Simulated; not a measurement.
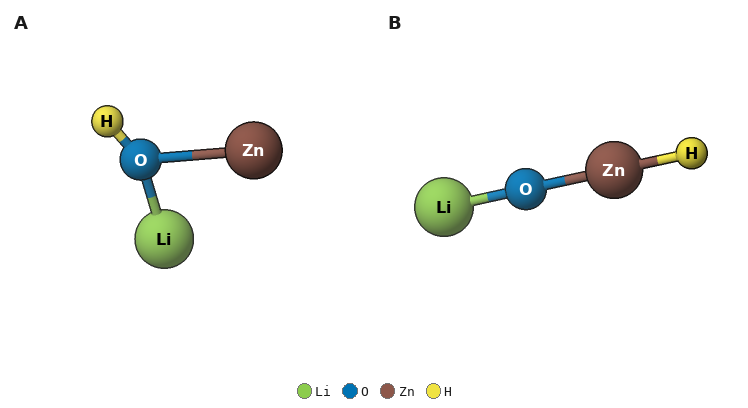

2 stationary structures of one formula. Geometries: PBE0-D4/def2-TZVP. Electronic energies: r2SCAN-D4/def2-TZVPP, without zero-point energy. No frequency run is at hand to confirm each as a minimum.

**Rank them by energy, lowest first.**

B is lowest (C∞v); A lies 0.6 kJ/mol above it (Cs).

Time and hardware: two timed runs behind this (r2SCAN-D4/def2-TZVPP; inputs of 4 atoms) needed 2.4 s of wall time each, on 2 threads of Arm Neoverse V2. The hosts were shared, and the program was a development build.
